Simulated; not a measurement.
```sh
dft run in.yaml --threads 2 --pin off --events-out ev --progress --plain --max-ram 4352MiB
```

```yaml
crystal:
  periodic: [false, false, false]
  atoms:
    - {symbol: Zn, position_ang: [0.883599, -1.038925, -0.081331]}
    - {symbol: Zn, position_ang: [-0.965562, 1.288484, -0.171986]}
    - {symbol: H, position_ang: [-1.463025, 1.051434, 1.275189]}
    - {symbol: H, position_ang: [-0.567277, 1.650357, -1.624013]}
basis:
  gaussian: {orbitals: def2-TZVPP}
hamiltonian: {xc: {name: B3LYP}, dispersion: d4}
```

Describe the molecule in this file.

Formula Zn₂H₂. Judged by distances it falls into 2 fragments: Zn, ZnH2. All atoms lie on one plane. Coordination: 1 Zn linear.

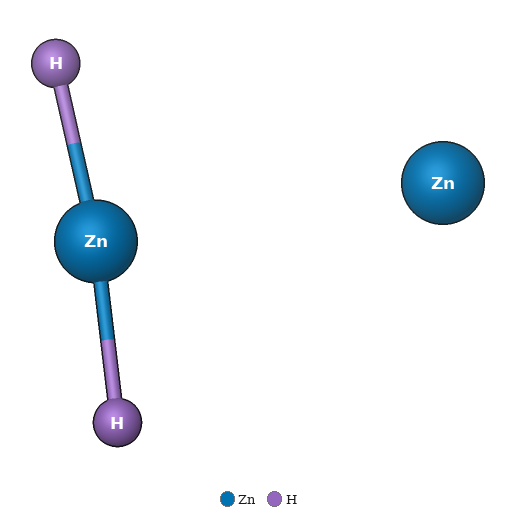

Run time: the B3LYP-D4/def2-TZVPP run behind this (4 atoms in its input) needed 2.5 s of wall time on 2 threads of Arm Neoverse V1. The host was shared, and the program was a development build.
